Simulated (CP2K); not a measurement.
# Inner-shell spectrum of trifluoromethylacetaldehyde

Aim: the absorption lines of gas-phase trifluoromethylacetaldehyde (C K edge), atom by atom, and how they depend on functional, basis and the core-level correction.

Program: CP2K 2026.2. Level of theory: linear-response TDDFT with core-valence separation, all-electron GAPW. Results are calculated unless marked as measured.

## Step 1: Starting point

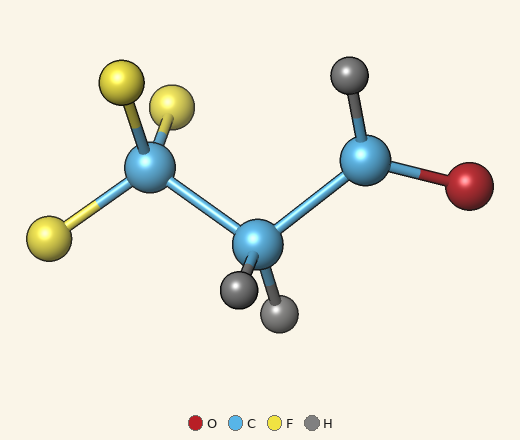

The starting structure, seen tilted (oxygen red, carbon blue, fluorine yellow, hydrogen grey).

Bond lengths: O1–C2 1.228 Å, C2–C3 1.493 Å, C3–C4 1.498 Å, C4–F5 1.351 Å, C4–F6 1.351 Å, C4–F7 1.348 Å, C2–H8 1.104 Å, C3–H9 1.094 Å, C3–H10 1.094 Å. Angles: O1–C2–C3 122.7°, O1–C2–H8 120.4°, C3–C2–H8 116.7°, C2–C3–C4 107.7°, C2–C3–H9 109.7°, C2–C3–H10 108.6°, C4–C3–H9 111.0°, C4–C3–H10 110.8°, H9–C3–H10 109.1°, C3–C4–F5 110.6°, C3–C4–F6 111.1°, C3–C4–F7 112.0°, F5–C4–F6 107.4°, F5–C4–F7 107.7°.

## Step 2: Relaxing the start structure

The start structure is a rough guess, built from the bonding pattern.

run.inp

```
&GLOBAL
  PROJECT mol
  RUN_TYPE GEO_OPT
  PRINT_LEVEL LOW
  PREFERRED_DIAG_LIBRARY SCALAPACK
&END GLOBAL
&MOTION
  &GEO_OPT
    OPTIMIZER BFGS
    MAX_ITER 60
    MAX_FORCE 6.0E-4
    MAX_DR 6.0E-3
    RMS_DR 3.0E-3
  &END GEO_OPT
&END MOTION
&FORCE_EVAL
  &DFT
    BASIS_SET_FILE_NAME BASIS_MOLOPT_UZH
    POTENTIAL_FILE_NAME POTENTIAL_UZH
    CHARGE 0
    &MGRID
      CUTOFF 320
      REL_CUTOFF 40
    &END MGRID
    &SCF
      EPS_SCF 1.0E-6
      MAX_SCF 60
    &END SCF
    &XC
      &XC_FUNCTIONAL PBE
      &END XC_FUNCTIONAL
    &END XC
  &END DFT
  &SUBSYS
    &CELL
      ABC 12 12 12
      PERIODIC XYZ
    &END CELL
    &TOPOLOGY
      &CENTER_COORDINATES
      &END CENTER_COORDINATES
    &END TOPOLOGY
    &COORD
      O     2.367000    0.143500   -0.542700
      C     1.326200    0.316400    0.085400
      C     0.172300   -0.627600    0.009600
      C    -1.079000    0.189800   -0.083300
      F    -2.164500   -0.611300   -0.158900
      F    -1.230800    0.973600    1.006900
      F    -1.081100    0.986200   -1.171000
      H     1.240100    1.148400    0.806100
      H     0.283100   -1.274900   -0.865000
      H     0.166700   -1.244000    0.912900
    &END COORD
    &KIND O
      BASIS_SET TZV2P-MOLOPT-PBE-GTH-q6
      POTENTIAL GTH-PBE-q6
    &END KIND
    &KIND C
      BASIS_SET TZV2P-MOLOPT-PBE-GTH-q4
      POTENTIAL GTH-PBE-q4
    &END KIND
    &KIND F
      BASIS_SET TZV2P-MOLOPT-PBE-GTH-q7
      POTENTIAL GTH-PBE-q7
    &END KIND
    &KIND H
      BASIS_SET TZV2P-MOLOPT-PBE-GTH-q1
      POTENTIAL GTH-PBE-q1
    &END KIND
  &END SUBSYS
&END FORCE_EVAL
```

Launch:

```
OMP_NUM_THREADS=2 cp2k.psmp -i run.inp -o run.out
```

Numbers of over 12 decimals in the logs are rounded to 6 here.

The log of the run:

```text
 [... set-up and first SCF ...]
    15 DIIS/Diag.  0.45E-06    1.2     0.00000044      -107.5968324149 -3.78E-12
  *** SCF run converged in    15 steps ***
  Electronic density on regular grids:        -42.0000004831       -0.0000004831
  Core density on regular grids:               41.9999999984       -0.0000000016
  Total charge density on r-space grids:       -0.0000004847
  Total charge density g-space grids:          -0.0000004847
  Overlap energy of the core charge distribution:               1.13459e-06
[...]
Total charge density on r-space grids:        0.0000044624
  Total charge density g-space grids:           0.0000044624
  Overlap energy of the core charge distribution:               1.10916e-06
  Self energy of the core charge distribution:               -278.815565
  Core Hamiltonian energy:                                     80.027778
  Hartree energy:                                             114.907506
  Exchange-correlation energy:                                -23.721477
  Total energy:                                              -107.601756
 ENERGY| Total FORCE_EVAL ( QS ) energy [hartree]           -107.601756
```

It took 5.8 min on 2 threads of Arm Neoverse V1, shared host; peak memory 1 GiB; 9.9 min of CPU time.

The optimisation converged. Bond lengths (Å): O1–C2 1.214, C2–C3 1.516, C3–C4 1.511, C4–F5 1.367, C4–F6 1.376, C4–F7 1.374, C–H 1.096 to 1.115.

## Step 3: C K edge, PBEh(45%), aug-cc-pVDZ

One atom of each bonding pattern is excited: C2 (bonded to C, O and H), C3 (bonded to 2 C and 2 H) and C4 (bonded to C and 3 F).

run.inp

```
&GLOBAL
  PROJECT mol
  RUN_TYPE ENERGY
  PRINT_LEVEL LOW
  PREFERRED_DIAG_LIBRARY SCALAPACK
&END GLOBAL
&FORCE_EVAL
  &DFT
    BASIS_SET_FILE_NAME EMSL_BASIS_SETS
    POTENTIAL_FILE_NAME POTENTIAL
    AUTO_BASIS RI_XAS MEDIUM
    CHARGE 0
    &MGRID
      CUTOFF 300
      REL_CUTOFF 50
      NGRIDS 5
    &END MGRID
    &QS
      METHOD GAPW
    &END QS
    &POISSON
      PERIODIC NONE
      PSOLVER WAVELET
    &END POISSON
    &SCF
      SCF_GUESS ATOMIC
      EPS_SCF 1.0E-07
      MAX_SCF 60
    &END SCF
    &XC
      &XC_FUNCTIONAL
        &HYB_GGA_XC_PBEH
          _BETA 0.45
        &END HYB_GGA_XC_PBEH
      &END XC_FUNCTIONAL
      &HF
        FRACTION 0.45
        &MEMORY
          MAX_MEMORY 4800
        &END MEMORY
      &END HF
    &END XC
    &XAS_TDP
      &DONOR_STATES
        DEFINE_EXCITED BY_INDEX
        ATOM_LIST 2 3 4
        STATE_TYPES 1s 1s 1s
        N_SEARCH 7
        LOCALIZE
      &END DONOR_STATES
      TAMM_DANCOFF T
      N_EXCITED 30
      GRID C 150 200
      &KERNEL
        RI_REGION 3
        &XC_FUNCTIONAL
          &HYB_GGA_XC_PBEH
            _BETA 0.45
          &END HYB_GGA_XC_PBEH
        &END XC_FUNCTIONAL
        &EXACT_EXCHANGE
          FRACTION 0.45
        &END EXACT_EXCHANGE
      &END KERNEL
    &END XAS_TDP
    &LOCALIZE
    &END LOCALIZE
  &END DFT
  &SUBSYS
    &CELL
      ABC 13 13 13
      PERIODIC NONE
    &END CELL
    &TOPOLOGY
      &CENTER_COORDINATES
      &END CENTER_COORDINATES
    &END TOPOLOGY
    &COORD
      O     2.392965    0.171363   -0.576719
      C     1.390436    0.335131    0.088929
      C     0.195617   -0.593815   -0.002792
      C    -1.112455    0.158010   -0.076952
      F    -2.164025   -0.714642   -0.126703
      F    -1.278163    0.967482    1.023282
      F    -1.187157    0.965942   -1.185451
      H     1.308125    1.173446    0.819462
      H     0.296983   -1.252605   -0.872457
      H     0.157676   -1.210311    0.909401
    &END COORD
    &KIND O
      BASIS_SET aug-cc-pVDZ
      POTENTIAL ALL
    &END KIND
    &KIND C
      BASIS_SET aug-cc-pVDZ
      POTENTIAL ALL
    &END KIND
    &KIND F
      BASIS_SET aug-cc-pVDZ
      POTENTIAL ALL
    &END KIND
    &KIND H
      BASIS_SET aug-cc-pVDZ
      POTENTIAL ALL
    &END KIND
  &END SUBSYS
&END FORCE_EVAL
```

The log of the run:

```text
[banner, memory and clock lines left out]
 [... set-up lines ...]
 [... banner ...]
 TOTAL NUMBERS AND MAXIMUM NUMBERS
  Total number of            - Atomic kinds:                                   4
                             - Atoms:                                         10
                             - Shell sets:                                    71
                             - Shells:                                        78
                             - Primitive Cartesian functions:                140
                             - Cartesian basis functions:                    202
                             - Spherical basis functions:                    188
  Maximum angular momentum of the orbital basis functions:                     2
 SCF PARAMETERS         Density guess:                                    ATOMIC
                        max_scf:                                              60
                        max_scf_history:                                       0
                        max_diis:                                              4
                        eps_scf:                                        1.00E-07
                        eps_scf_history:                                0.00E+00
                        eps_diis:                                       1.00E-01
                        eps_eigval:                                     1.00E-05
                        level_shift [a.u.]:                             0.000000
                        Mixing method:                           DIRECT_P_MIXING
                        No outer SCF
 Extrapolation method: initial_guess
 Number of electrons:                                                         56
 Number of occupied orbitals:                                                 28
 Number of molecular orbitals:                                                28
 Number of orbital functions:                                                188
 Number of independent orbital functions:                                    188
 SCF WAVEFUNCTION OPTIMIZATION
  Step     Update method      Time    Convergence         Total energy    Change
     1 P_Mix/Diag. 0.40E+00   16.3     0.47200181      -491.7921152266 -4.92E+02
     2 P_Mix/Diag. 0.40E+00    3.1     0.22941084      -491.0724050748  7.20E-01
     3 P_Mix/Diag. 0.40E+00    3.1     0.14941138      -490.7549720912  3.17E-01
     4 P_Mix/Diag. 0.40E+00    3.1     0.09919815      -490.6086833411  1.46E-01
     5 DIIS/Diag.  0.70E-02    3.1     0.06960340      -490.5373752722  7.13E-02
     6 DIIS/Diag.  0.96E-02    3.1     0.02064777      -490.4547577758  8.26E-02
     7 DIIS/Diag.  0.26E-01    3.1     0.03137755      -490.4533245227  1.43E-03
     8 DIIS/Diag.  0.11E-02    3.1     0.00189851      -490.4549977929 -1.67E-03
     9 DIIS/Diag.  0.40E-03    3.1     0.00049645      -490.4550014173 -3.62E-06
    10 DIIS/Diag.  0.14E-03    3.2     0.00006896      -490.4550019967 -5.79E-07
    11 DIIS/Diag.  0.66E-04    3.0     0.00003408      -490.4550020097 -1.31E-08
    12 DIIS/Diag.  0.47E-04    3.1     0.00001250      -490.4550020125 -2.82E-09
    13 DIIS/Diag.  0.59E-05    3.2     0.00000719      -490.4550020135 -1.00E-09
    14 DIIS/Diag.  0.17E-05    3.1     0.00000094      -490.4550020137 -1.19E-10
    15 DIIS/Diag.  0.20E-05    3.1     0.00000057      -490.4550020137 -1.19E-12
    16 DIIS/Diag.  0.47E-06    3.1     0.00000039      -490.4550020137 -4.21E-12
    17 DIIS/Diag.  0.48E-06    3.1     0.00000024      -490.4550020137 -5.12E-13
    18 DIIS/Diag.  0.14E-06    3.1     0.00000008      -490.4550020137 -1.71E-13
  *** SCF run converged in    18 steps ***
  Electronic density on regular grids:        -39.3561944606       16.6438055394
  Core density on regular grids:               56.0000000000        0.0000000000
  Hard and soft densities (Lebedev):         -207.8757228900     -191.2319206397
  Total Rho_soft + Rho1_hard - Rho1_soft      -55.9999967109
  Total charge density (r-space):               0.0000032891
  Total Rho_soft + Rho0_soft (g-space):         0.0000029505
  Overlap energy of the core charge distribution:               3.74461e-06
  Self energy of the core charge distribution:               -478.169951
  Core Hamiltonian energy:                                    -41.515266
  Hartree energy:                                             118.068479
  Exchange-correlation energy:                                -12.045432
  Hartree-Fock Exchange energy:                               -24.722252
  GAPW| Exc from hard and soft atomic rho1:                   -20.053519
  GAPW| local Eh = 1 center integrals:                        -32.017065
  Total energy:                                              -490.455002
  !===========================================================================!
  !                              XAS TDP                                      !
  !    Starting TDDFPT driven X-rays absorption spectroscopy calculations     !
  !===========================================================================!
  # Create and initialize the XAS_TDP environment
 LOCALIZE| The spread relative to a set of orbitals is computed
 LOCALIZE| Orbitals to be localized: Those with index between          1 and        7
 LOCALIZE| Spread defined by the Berry phase operator
 LOCALIZE| Optimal unitary transformation generated by Jacobi algorithm
  XAS_TDP| Reference calculation: Restricted Closed-Shell Kohn-Sham
  XAS_TDP| Tamm-Dancoff Approximation (TDA): On
  XAS_TDP| Transition Dipole Representation: VELOCITY
  XAS_TDP| EPS_PGF_XAS: 1.0E-05 (= EPS_PGF_ORB)
  XAS_TDP| EPS_FILTER: 1.0E-10
  XAS_TDP| Radial Grid(s) Info: Kind,  na,  nr
                                   C, 150, 200
  XAS_TDP| RI Region's Radius:  3.00 Ang
  XAS_TDP| XC Kernel Functional(s) used for the kernel:
 [... set-up lines ...]
  XAS_TDP| Exact Exchange Kernel: Yes
  EXACT_EXCHANGE| Scale: 0.450
  EXACT_EXCHANGE| Potential : Coulomb
  EXACT_EXCHANGE| EPS_SCREENING: 1.0E-08
  XAS_TDP| Overlap matrix occupation:  1.00
  # Localizing core orbitals for better identification
    Spread Functional     sum_in -w_i ln(|z_in|^2)    sum_in w_i(1-|z_in|^2)
                          sum_in w_i(1-|z_in|^2)/n
    Initial Spread (Berry) :                 0.4824399977        0.4820272135
                                             0.0688610305
    Localization by iterative Jacobi rotation
    Localization  for spin   1 converged in      2 iterations
    Spread Functional     sum_in -w_i ln(|z_in|^2)    sum_in w_i(1-|z_in|^2)
                          sum_in w_i(1-|z_in|^2)/n
    Total Spread (Berry) :                   0.4739535439        0.4735490599
                                             0.0676498657
  # Diagonalize localized MOs wrt the KS matrix in the subspace of each excited
    atom for better donor state identification.
  # Assign the relevant subset of the    7  lowest energy MOs to excited atoms
                    Associated    Associated        Distance to   MO spread (Ang^2)
  Spin  MO index    atom index     atom kind    MO center (Ang)   -w_i ln(|z_ij|^2)
     1         5             4             C          1.556E-04           2.750E-02
     1         6             2             C          9.686E-05           2.755E-02
     1         7             3             C          3.338E-05           2.757E-02
  # Integrating the xc kernel on the atomic grids ...
      Excited atom, natoms in RI_REGION:
                 2                    9
                 3                   10
                 4                    9
  # Computing the RI 3-center Coulomb integrals ...
  # Computing the RI 3-center Exchange integrals for batch    1(/   2) of 2 atoms of kind: C
  # Start of calculations for donor state of type 1s for atom   3 of kind C
    The following localized MO(s) have been associated with the donor state(s)
    based on the overlap with the components of a minimal STO basis:
                                             Spin   MO index     overlap(sum)
                                                1          7          0.99014
    The next best overlap for spin 1 is 0.00000 for MO with index    1
    Mulliken population analysis retricted to the associated MO(s) yields:
                                                  Spin  MO index     charge
                                                     1         7      0.990
    Calculations done:
    First singlet XAS excitation energy (eV):                283.226193
  # Start of calculations for donor state of type 1s for atom   4 of kind C
    The following localized MO(s) have been associated with the donor state(s)
    based on the overlap with the components of a minimal STO basis:
                                             Spin   MO index     overlap(sum)
                                                1          5          0.99540
    The next best overlap for spin 1 is 0.00000 for MO with index    1
    Mulliken population analysis retricted to the associated MO(s) yields:
                                                  Spin  MO index     charge
                                                     1         5      0.996
    Calculations done:
    First singlet XAS excitation energy (eV):                289.857855
  # Computing the RI 3-center Exchange integrals for batch    2(/   2) of 1 atoms of kind: C
  # Start of calculations for donor state of type 1s for atom   2 of kind C
    The following localized MO(s) have been associated with the donor state(s)
    based on the overlap with the components of a minimal STO basis:
                                             Spin   MO index     overlap(sum)
                                                1          6          0.99514
    The next best overlap for spin 1 is 0.00000 for MO with index    1
    Mulliken population analysis retricted to the associated MO(s) yields:
                                                  Spin  MO index     charge
                                                     1         6      0.995
    Calculations done:
    First singlet XAS excitation energy (eV):                281.638760
  !===========================================================================!
  !     End of TDDFPT driven X-rays absorption spectroscopy calculations      !
  !===========================================================================!
 ENERGY| Total FORCE_EVAL ( QS ) energy [hartree]           -490.455002
```

It took 87 s on 2 threads; peak memory 1.9 GiB.

188 basis functions. The leading line of an atom is its first one with 35 % of the strongest within 2.5 eV of its lowest line over the strength cut. The first lines with a strength over 0.0015, states within 0.01 eV together:

```csv
atom,energy (eV),states,"strength, one atom"
"C2 (bonded to C, O and H)",281.64,1,0.0685
,287.20,1,0.0147
,287.87,1,0.0025
,288.59,1,0.0041
,288.95,1,0.0121
,289.29,1,0.0113
,289.54,1,0.0017
C3 (bonded to 2 C and 2 H),285.00,1,0.0176
,285.49,1,0.0258
,286.15,1,0.0120
,286.62,1,0.0025
,286.82,1,0.0065
,287.03,1,0.0027
,287.38,1,0.0075
C4 (bonded to C and 3 F),289.86,1,0.0614
,290.08,1,0.0878
,290.67,1,0.0440
,291.70,1,0.0238
,292.44,1,0.0217
,293.07,1,0.0053
,293.50,1,0.0081
```

On this uncorrected scale the thresholds (GW2X ionisation energy less its shift, from the run below) lie at C2 289.4, C3 287.5 and C4 293.7 eV; lines above them are discretised continuum.

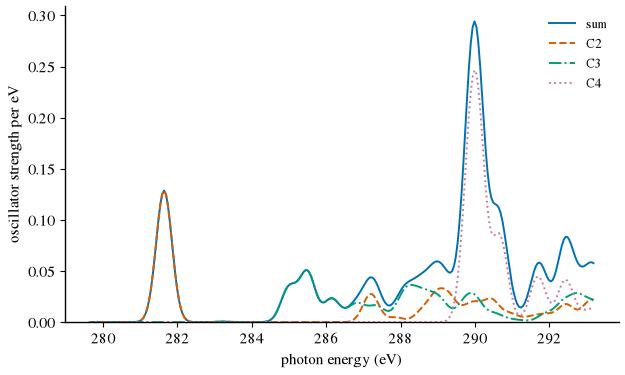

The C K spectrum of all atoms, Gaussian full width 0.5 eV.

(Part 1 of 3 ends here.)

[Banner, clock and machine lines of the logs are left out without a mark of their own.]

[Logs are printed without paths, hosts, clocks, repeated set-up lines and the standing remarks that a program may print on its own settings, such as how far it seeks lower states.]

[Hosts, paths, dates, database ids (printed as entryN), source tags and the programs' standing remarks are cut or masked in the printed files.]
